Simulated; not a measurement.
# V(100) with 4 layers of random V-W, 2x2: scattering by chemical disorder, part 2 of 2

How strongly does chemical disorder scatter in V(100) with 4 layers of random V-W, 2x2?

unnamed code; plane-wave DFT, PBE, PAW files; ballistic transport by layer matching (Landauer), zero bias; PAW set soft_1.

So far. Step 2 (With 4 alloy layers): Over the solved energies the transmission per spin lies between 8.51 and 9.40, out of 9.98 channels of the lead on average (up to 10.5).

## (3) With 8 alloy layers

System of this step: V(100) with 8 layers of random V-W, 2x2. The cell holds 72 atoms: 68 V and 4 W. Cell: a = 6.052 Å, b = 6.052 Å, c = 27.234 Å, α = 90.0°, β = 90.0°, γ = 90.0°. It derives from V. Regions: lead, 40 atoms (40 V); scattering region, 32 atoms (28 V and 4 W). The structure is stacked along c, and the current runs across the ab planes.

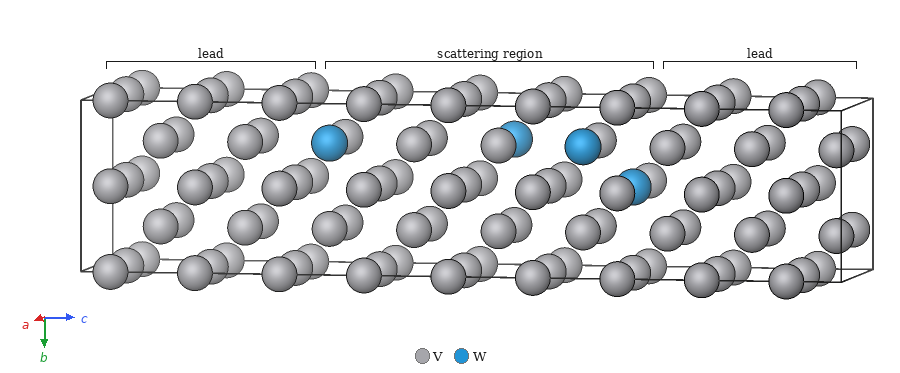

The cell of this step (vanadium grey, tungsten blue). Some periodic images of atoms are drawn too.

The input, input.yaml:

```yaml
crystal:
  lattice:
    - [6.052, 0.0, 0.0]
    - [0.0, 6.052, 0.0]
    - [0.0, 0.0, 27.234]
  atoms:
    - { symbol: V, position: [0.0, 0.0, 0.0277777778] }
    - { symbol: V, position: [0.0, 0.5, 0.0277777778] }
    - { symbol: V, position: [0.5, 0.0, 0.0277777778] }
    - { symbol: V, position: [0.5, 0.5, 0.0277777778] }
    - { symbol: V, position: [0.25, 0.25, 0.0833333333] }
    - { symbol: V, position: [0.25, 0.75, 0.0833333333] }
    - { symbol: V, position: [0.75, 0.25, 0.0833333333] }
    - { symbol: V, position: [0.75, 0.75, 0.0833333333] }
    - { symbol: V, position: [0.0, 0.0, 0.1388888889] }
    - { symbol: V, position: [0.0, 0.5, 0.1388888889] }
    - { symbol: V, position: [0.5, 0.0, 0.1388888889] }
    - { symbol: V, position: [0.5, 0.5, 0.1388888889] }
    - { symbol: V, position: [0.25, 0.25, 0.1944444444] }
    - { symbol: V, position: [0.25, 0.75, 0.1944444444] }
    - { symbol: V, position: [0.75, 0.25, 0.1944444444] }
    - { symbol: V, position: [0.75, 0.75, 0.1944444444] }
    - { symbol: V, position: [0.0, 0.0, 0.25] }
    - { symbol: V, position: [0.0, 0.5, 0.25] }
    - { symbol: V, position: [0.5, 0.0, 0.25] }
    - { symbol: V, position: [0.5, 0.5, 0.25] }
    - { symbol: V, position: [0.25, 0.25, 0.3055555556] }
    - { symbol: V, position: [0.25, 0.75, 0.3055555556] }
    - { symbol: W, position: [0.75, 0.25, 0.3055555556] }
    - { symbol: V, position: [0.75, 0.75, 0.3055555556] }
    - { symbol: V, position: [0.0, 0.0, 0.3611111111] }
    - { symbol: V, position: [0.0, 0.5, 0.3611111111] }
    - { symbol: V, position: [0.5, 0.0, 0.3611111111] }
    - { symbol: V, position: [0.5, 0.5, 0.3611111111] }
    - { symbol: V, position: [0.25, 0.25, 0.4166666667] }
    - { symbol: V, position: [0.25, 0.75, 0.4166666667] }
    - { symbol: V, position: [0.75, 0.25, 0.4166666667] }
    - { symbol: V, position: [0.75, 0.75, 0.4166666667] }
    - { symbol: V, position: [0.0, 0.0, 0.4722222222] }
    - { symbol: V, position: [0.0, 0.5, 0.4722222222] }
    - { symbol: V, position: [0.5, 0.0, 0.4722222222] }
    - { symbol: V, position: [0.5, 0.5, 0.4722222222] }
    - { symbol: W, position: [0.25, 0.25, 0.5277777778] }
    - { symbol: V, position: [0.25, 0.75, 0.5277777778] }
    - { symbol: V, position: [0.75, 0.25, 0.5277777778] }
    - { symbol: V, position: [0.75, 0.75, 0.5277777778] }
    - { symbol: V, position: [0.0, 0.0, 0.5833333333] }
    - { symbol: V, position: [0.0, 0.5, 0.5833333333] }
    - { symbol: V, position: [0.5, 0.0, 0.5833333333] }
    - { symbol: V, position: [0.5, 0.5, 0.5833333333] }
    - { symbol: V, position: [0.25, 0.25, 0.6388888889] }
    - { symbol: V, position: [0.25, 0.75, 0.6388888889] }
    - { symbol: W, position: [0.75, 0.25, 0.6388888889] }
    - { symbol: V, position: [0.75, 0.75, 0.6388888889] }
    - { symbol: V, position: [0.0, 0.0, 0.6944444444] }
    - { symbol: V, position: [0.0, 0.5, 0.6944444444] }
    - { symbol: V, position: [0.5, 0.0, 0.6944444444] }
    - { symbol: W, position: [0.5, 0.5, 0.6944444444] }
    - { symbol: V, position: [0.25, 0.25, 0.75] }
    - { symbol: V, position: [0.25, 0.75, 0.75] }
    - { symbol: V, position: [0.75, 0.25, 0.75] }
    - { symbol: V, position: [0.75, 0.75, 0.75] }
    - { symbol: V, position: [0.0, 0.0, 0.8055555556] }
    - { symbol: V, position: [0.0, 0.5, 0.8055555556] }
    - { symbol: V, position: [0.5, 0.0, 0.8055555556] }
    - { symbol: V, position: [0.5, 0.5, 0.8055555556] }
    - { symbol: V, position: [0.25, 0.25, 0.8611111111] }
    - { symbol: V, position: [0.25, 0.75, 0.8611111111] }
    - { symbol: V, position: [0.75, 0.25, 0.8611111111] }
    - { symbol: V, position: [0.75, 0.75, 0.8611111111] }
    - { symbol: V, position: [0.0, 0.0, 0.9166666667] }
    - { symbol: V, position: [0.0, 0.5, 0.9166666667] }
    - { symbol: V, position: [0.5, 0.0, 0.9166666667] }
    - { symbol: V, position: [0.5, 0.5, 0.9166666667] }
    - { symbol: V, position: [0.25, 0.25, 0.9722222222] }
    - { symbol: V, position: [0.25, 0.75, 0.9722222222] }
    - { symbol: V, position: [0.75, 0.25, 0.9722222222] }
    - { symbol: V, position: [0.75, 0.75, 0.9722222222] }
kpoints:
  mp_grid: { grid: [4, 4, 1] }
hamiltonian:
  xc: pbe
  pseudopotentials: { kind: paw, paw: { folder: soft_1 } }
scf:
  occupations: { method: fermi_dirac, width: 0.1 }
output:
  transmission: { leads: [[0, 4]], kmesh: [8, 8], e_range: [-0.05, 0.05], de: 0.05 }
  write_potential: true
  write_density: true
  volumetric_format: npy
```

The run is started by

```bash
$ dft run input.yaml --threads 4 --pin off --max-ram 15360MiB --backend cpu --events-out ev --progress --plain --runs-dir out
```

Numbers of over 12 decimals in the logs are rounded to 6 here.

Output:

```text
[...]
Crystal: 72 atoms, lattice volume = 997.492 Å³
Basis set: ecut = 420 eV, 19487 PW (Γ)
Bands: 564, of which v1, the nominal top of the filled ones, is band 470 counted from 1 (469 counted from 0)
Symmetry: 1 space group operations
[...]
k-points: 10 of 16 (time reversal used)
[...]
SCF iter   1: F=—  HF=-239635.145179 eV  |F-HF|=—  |Δ(HF+E_count)|=         —  Δρ=1.04e-1  dr2=1.18e3  ethr=3.10e-3  ⟨swp⟩=6.8  Hψ=22112  notcnv=0
[...]
SCF iter  11: F=-239590.059125 eV  HF=-239590.059125 eV  |F-HF|=1.34e-8  |Δ(HF+E_count)|=   3.93e-9  Δρ=9.94e-7  dr2=1.46e-8  ethr=1.06e-11  ⟨swp⟩=2.0  Hψ=9956  notcnv=0
SCF 1 converged in 11 iterations: F = -239590.059125 eV  dr2 = 1.46e-8
[...]
transmission: 116 of 1156 steps passed
transmission: 232 of 1156 steps passed
[...]
transmission: 1156 of 1156 steps passed
SCF converged after 11 iterations
Free energy (F): -239590.059125 eV
[...]
Internal energy: -239586.133013 eV  (E = F + TS)
E sigma→0 (E₀):  -239588.096069 eV
Entropy (-TS):   -3.926113 eV (-54.529 meV/atom)
Fermi energy:    16.557998 eV
[...]
--- Band table (eV; the first three rows and the last of 10) ---
  k-point 0: bands = [... 466 lower, 16.9107, 16.9178, 16.9184, 16.9248, 16.9346, 16.9347, 16.9516, 16.9533, ... 90 higher]
  k-point 1: bands = [... 466 lower, 16.7252, 16.7355, 16.7457, 16.7556, 16.7974, 16.8064, 16.8366, 16.8540, ... 90 higher]
  k-point 2: bands = [... 466 lower, 16.4553, 16.4733, 16.4999, 16.5003, 16.5099, 16.5125, 16.5175, 16.5211, ... 90 higher]
  k-point 9: bands = [... 466 lower, 16.0404, 16.0510, 16.0521, 16.0600, 16.0636, 16.0653, 16.0684, 16.0773, ... 90 higher]
--- Transmission ---
  basis      : 325 plane waves across, 34 finite elements along
  points     : 34, standing for a mesh of 8 x 8
[...]
channels       : 1.004688e1 a spin
[...]
junction   : crystal 0 to crystal 0, 0.70 to 26.42 Å
    transmission   : 8.495201e0 a spin
[...]
```

It took 20 min on 4 threads of Arm Neoverse V1, shared host; peak memory 9.8 GiB; 78 min of CPU time.

This step gave:

- free energy: -239590.0591 eV
- energy at zero smearing: -239588.0961 eV
- Fermi energy: 16.56 eV
- transmission per spin nearest the Fermi level: 8.495
- step of the lead's potential: 1.5 meV

Per spin. The transmission, zone mean by energy, zero at the Fermi level:

```
energy (eV)  transmission, zone mean
    -0.0500                     8.49
     0.0000                     8.50
     0.0500                     7.97
```

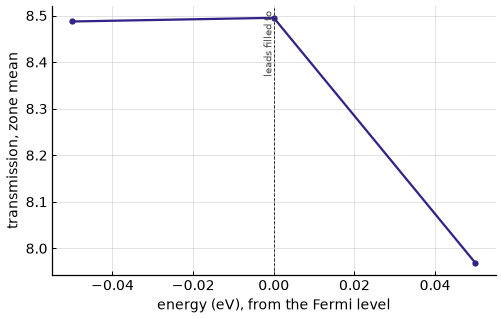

Transmission, zone mean, plotted against energy.

Over the solved energies the transmission per spin lies between 7.97 and 8.50, out of 9.90 channels of the lead on average (up to 10.4).

## (4) With 12 alloy layers

System of this step: V(100) with 12 layers of random V-W, 2x2. The cell holds 88 atoms: 82 V and 6 W. Cell: a = 6.052 Å, b = 6.052 Å, c = 33.286 Å, α = 90.0°, β = 90.0°, γ = 90.0°. It derives from V. Regions: lead, 40 atoms (40 V); scattering region, 48 atoms (42 V and 6 W). The structure is stacked along c, and the current runs across the ab planes.

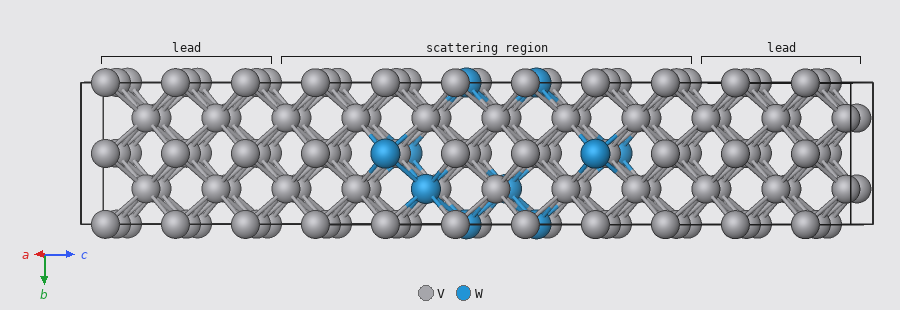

The cell of this step (vanadium grey, tungsten blue). Some periodic images of atoms are drawn too.

The input, input.yaml:

```yaml
crystal:
  lattice:
    - [6.052, 0.0, 0.0]
    - [0.0, 6.052, 0.0]
    - [0.0, 0.0, 33.286]
  atoms:
    - { symbol: V, position: [0.0, 0.0, 0.0227272727] }
    - { symbol: V, position: [0.0, 0.5, 0.0227272727] }
    - { symbol: V, position: [0.5, 0.0, 0.0227272727] }
    - { symbol: V, position: [0.5, 0.5, 0.0227272727] }
    - { symbol: V, position: [0.25, 0.25, 0.0681818182] }
    - { symbol: V, position: [0.25, 0.75, 0.0681818182] }
    - { symbol: V, position: [0.75, 0.25, 0.0681818182] }
    - { symbol: V, position: [0.75, 0.75, 0.0681818182] }
    - { symbol: V, position: [0.0, 0.0, 0.1136363636] }
    - { symbol: V, position: [0.0, 0.5, 0.1136363636] }
    - { symbol: V, position: [0.5, 0.0, 0.1136363636] }
    - { symbol: V, position: [0.5, 0.5, 0.1136363636] }
    - { symbol: V, position: [0.25, 0.25, 0.1590909091] }
    - { symbol: V, position: [0.25, 0.75, 0.1590909091] }
    - { symbol: V, position: [0.75, 0.25, 0.1590909091] }
    - { symbol: V, position: [0.75, 0.75, 0.1590909091] }
    - { symbol: V, position: [0.0, 0.0, 0.2045454545] }
    - { symbol: V, position: [0.0, 0.5, 0.2045454545] }
    - { symbol: V, position: [0.5, 0.0, 0.2045454545] }
    - { symbol: V, position: [0.5, 0.5, 0.2045454545] }
    - { symbol: V, position: [0.25, 0.25, 0.25] }
    - { symbol: V, position: [0.25, 0.75, 0.25] }
    - { symbol: V, position: [0.75, 0.25, 0.25] }
    - { symbol: V, position: [0.75, 0.75, 0.25] }
    - { symbol: V, position: [0.0, 0.0, 0.2954545455] }
    - { symbol: V, position: [0.0, 0.5, 0.2954545455] }
    - { symbol: V, position: [0.5, 0.0, 0.2954545455] }
    - { symbol: V, position: [0.5, 0.5, 0.2954545455] }
    - { symbol: V, position: [0.25, 0.25, 0.3409090909] }
    - { symbol: V, position: [0.25, 0.75, 0.3409090909] }
    - { symbol: V, position: [0.75, 0.25, 0.3409090909] }
    - { symbol: V, position: [0.75, 0.75, 0.3409090909] }
    - { symbol: V, position: [0.0, 0.0, 0.3863636364] }
    - { symbol: W, position: [0.0, 0.5, 0.3863636364] }
    - { symbol: V, position: [0.5, 0.0, 0.3863636364] }
    - { symbol: V, position: [0.5, 0.5, 0.3863636364] }
    - { symbol: V, position: [0.25, 0.25, 0.4318181818] }
    - { symbol: V, position: [0.25, 0.75, 0.4318181818] }
    - { symbol: V, position: [0.75, 0.25, 0.4318181818] }
    - { symbol: W, position: [0.75, 0.75, 0.4318181818] }
    - { symbol: V, position: [0.0, 0.0, 0.4772727273] }
    - { symbol: V, position: [0.0, 0.5, 0.4772727273] }
    - { symbol: W, position: [0.5, 0.0, 0.4772727273] }
    - { symbol: V, position: [0.5, 0.5, 0.4772727273] }
    - { symbol: V, position: [0.25, 0.25, 0.5227272727] }
    - { symbol: W, position: [0.25, 0.75, 0.5227272727] }
    - { symbol: V, position: [0.75, 0.25, 0.5227272727] }
    - { symbol: V, position: [0.75, 0.75, 0.5227272727] }
    - { symbol: V, position: [0.0, 0.0, 0.5681818182] }
    - { symbol: V, position: [0.0, 0.5, 0.5681818182] }
    - { symbol: W, position: [0.5, 0.0, 0.5681818182] }
    - { symbol: V, position: [0.5, 0.5, 0.5681818182] }
    - { symbol: V, position: [0.25, 0.25, 0.6136363636] }
    - { symbol: V, position: [0.25, 0.75, 0.6136363636] }
    - { symbol: V, position: [0.75, 0.25, 0.6136363636] }
    - { symbol: V, position: [0.75, 0.75, 0.6136363636] }
    - { symbol: V, position: [0.0, 0.0, 0.6590909091] }
    - { symbol: W, position: [0.0, 0.5, 0.6590909091] }
    - { symbol: V, position: [0.5, 0.0, 0.6590909091] }
    - { symbol: V, position: [0.5, 0.5, 0.6590909091] }
    - { symbol: V, position: [0.25, 0.25, 0.7045454545] }
    - { symbol: V, position: [0.25, 0.75, 0.7045454545] }
    - { symbol: V, position: [0.75, 0.25, 0.7045454545] }
    - { symbol: V, position: [0.75, 0.75, 0.7045454545] }
    - { symbol: V, position: [0.0, 0.0, 0.75] }
    - { symbol: V, position: [0.0, 0.5, 0.75] }
    - { symbol: V, position: [0.5, 0.0, 0.75] }
    - { symbol: V, position: [0.5, 0.5, 0.75] }
    - { symbol: V, position: [0.25, 0.25, 0.7954545455] }
    - { symbol: V, position: [0.25, 0.75, 0.7954545455] }
    - { symbol: V, position: [0.75, 0.25, 0.7954545455] }
    - { symbol: V, position: [0.75, 0.75, 0.7954545455] }
    - { symbol: V, position: [0.0, 0.0, 0.8409090909] }
    - { symbol: V, position: [0.0, 0.5, 0.8409090909] }
    - { symbol: V, position: [0.5, 0.0, 0.8409090909] }
    - { symbol: V, position: [0.5, 0.5, 0.8409090909] }
    - { symbol: V, position: [0.25, 0.25, 0.8863636364] }
    - { symbol: V, position: [0.25, 0.75, 0.8863636364] }
    - { symbol: V, position: [0.75, 0.25, 0.8863636364] }
    - { symbol: V, position: [0.75, 0.75, 0.8863636364] }
    - { symbol: V, position: [0.0, 0.0, 0.9318181818] }
    - { symbol: V, position: [0.0, 0.5, 0.9318181818] }
    - { symbol: V, position: [0.5, 0.0, 0.9318181818] }
    - { symbol: V, position: [0.5, 0.5, 0.9318181818] }
    - { symbol: V, position: [0.25, 0.25, 0.9772727273] }
    - { symbol: V, position: [0.25, 0.75, 0.9772727273] }
    - { symbol: V, position: [0.75, 0.25, 0.9772727273] }
    - { symbol: V, position: [0.75, 0.75, 0.9772727273] }
kpoints:
  mp_grid: { grid: [4, 4, 1] }
hamiltonian:
  xc: pbe
  pseudopotentials: { kind: paw, paw: { folder: soft_1 } }
scf:
  occupations: { method: fermi_dirac, width: 0.1 }
output:
  transmission: { leads: [[0, 4]], kmesh: [8, 8], e_range: [-0.05, 0.05], de: 0.05 }
  write_potential: true
  write_density: true
  volumetric_format: npy
```

Output:

```text
[...]
Crystal: 88 atoms, lattice volume = 1219.156 Å³
Basis set: ecut = 420 eV, 23843 PW (Γ)
Bands: 690, of which v1, the nominal top of the filled ones, is band 575 counted from 1 (574 counted from 0)
Symmetry: 1 space group operations
[...]
k-points: 10 of 16 (time reversal used)
[...]
SCF iter   1: F=—  HF=-301194.510977 eV  |F-HF|=—  |Δ(HF+E_count)|=         —  Δρ=1.03e-1  dr2=2.47e3  ethr=3.10e-3  ⟨swp⟩=7.2  Hψ=26783  notcnv=0
[...]
SCF iter  11: F=-301136.241240 eV  HF=-301136.241240 eV  |F-HF|=2.97e-9  |Δ(HF+E_count)|=   6.00e-9  Δρ=5.69e-7  dr2=4.48e-9  ethr=8.70e-12  ⟨swp⟩=2.0  Hψ=11903  notcnv=0
SCF 1 converged in 11 iterations: F = -301136.241240 eV  dr2 = 4.48e-9
[...]
transmission: 150 of 1428 steps passed
transmission: 294 of 1428 steps passed
[...]
transmission: 1428 of 1428 steps passed
SCF converged after 11 iterations
Free energy (F): -301136.241240 eV
[...]
Internal energy: -301131.512481 eV  (E = F + TS)
E sigma→0 (E₀):  -301133.876861 eV
Entropy (-TS):   -4.728759 eV (-53.736 meV/atom)
Fermi energy:    16.669949 eV
[...]
--- Band table (eV; the first three rows and the last of 10) ---
  k-point 0: bands = [... 571 lower, 17.1181, 17.1206, 17.1302, 17.1310, 17.1368, 17.1809, 17.1849, 17.1887, ... 111 higher]
  k-point 1: bands = [... 571 lower, 16.8909, 16.9170, 16.9177, 16.9181, 16.9225, 16.9247, 16.9350, 16.9605, ... 111 higher]
  k-point 2: bands = [... 571 lower, 16.5799, 16.5847, 16.5928, 16.6171, 16.6306, 16.6421, 16.6496, 16.6541, ... 111 higher]
  k-point 9: bands = [... 571 lower, 16.1829, 16.1888, 16.1925, 16.1978, 16.2002, 16.2025, 16.2029, 16.2057, ... 111 higher]
--- Transmission ---
  basis      : 325 plane waves across, 42 finite elements along
  points     : 34, standing for a mesh of 8 x 8
[...]
channels       : 1.004688e1 a spin
[...]
junction   : crystal 0 to crystal 0, 0.81 to 32.59 Å
    transmission   : 7.913259e0 a spin
[...]
```

Run time: 32 min. Hardware: 4 threads; peak memory 7.3 GiB.

Numbers from this step:

```
free energy                                   : -301136.2412 eV
energy at zero smearing                       : -301133.8769 eV
Fermi energy                                  : 16.67 eV
transmission per spin nearest the Fermi level : 7.913
step of the lead's potential                  : 0.8 meV
```

Per spin. Transmission, zone mean against energy, zero at the Fermi level:

```
energy (eV)  transmission, zone mean
    -0.0500                     8.00
     0.0000                     7.91
     0.0500                     7.34
```

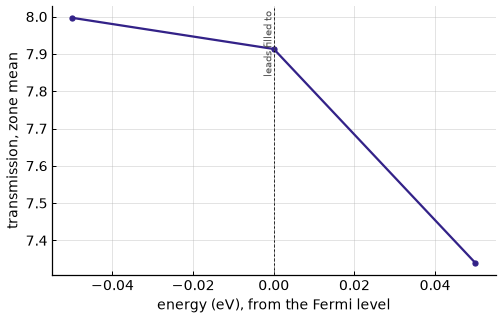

Transmission, zone mean against energy.

Over the solved energies the transmission per spin lies between 7.34 and 8.00, out of 9.90 channels of the lead on average (up to 10.4).

## (5) The fit

This step: plane-wave DFT, PBE, PAW files; ballistic transport by layer matching (Landauer), zero bias; residual resistivity from the slope of the area resistance, atoms on the host's lattice; PAW set soft_1.

Numbers from this step:

```
resistivity           : 6.472 µΩ cm
intercept             : 0.01421 fΩ m²
scatter about the fit : 0.001145 fΩ m²
```

Resistance, by row:

```
run  length (Å)      T  channels N  RA (fΩ m²)
 n4       6.052  8.959       9.984     0.05419
 n8        12.1  8.317       9.901     0.09093
n12       18.16   7.75       9.901      0.1325
```

The area resistance by length of the alloy:

```
length of the alloy (Å)  area resistance (fΩ m²)
                   6.05                   0.0542
                  12.10                   0.0909
                  18.16                    0.133
```

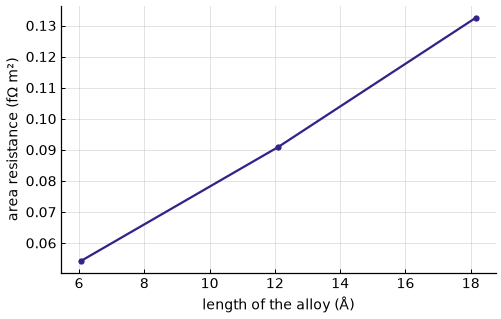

Area resistance, plotted against length of the alloy.

The area resistance goes from 0.054 to 0.13 fΩ m² between 6.1 and 18.2 Å, a slope of 6.5 µΩ cm.

By hand from the end points: (0.1325 − 0.05419) fΩ m² / (18.16 − 6.05) Å = 6.5 µΩ cm, since 1 fΩ m² per Å is 1000 µΩ cm.

## (6) Outcome

```json
{"resistivity from the slope": "6.47 µΩ cm", "area resistance over 6.05 Å": "0.0542 fΩ m²", "area resistance over 12.1 Å": "0.0909 fΩ m²", "area resistance over 18.2 Å": "0.133 fΩ m²"}
```

In words: The slope gives 6.5 µΩ cm. The points scatter by 0.0011 fΩ m² about the line, with one random draw a length in a 2x2 cell, so the slope is a rough value. Read with a model of isotropic scattering on a spherical Fermi surface and the lead's 2.1×10¹⁵ S/m², this slope means a mean free path near 62 Å; over these lengths the model's slope is 1.12 times its bulk resistivity, which would be 5.8 µΩ cm. The draw over the shortest length came out nearly ordered, with 32 symmetry operations, so that point is a poor sample of a random alloy. The atoms sit on the host's lattice, so scattering by size misfit is left out. Spin-orbit coupling is left out, which matters for W.

[Logs are printed without paths, hosts, clocks, repeated set-up lines and the standing remarks that a program may print on its own settings, such as how far it seeks lower states.]

[Hosts, paths, dates, database ids (printed as entryN), source tags and the programs' standing remarks are cut or masked in the printed files.]
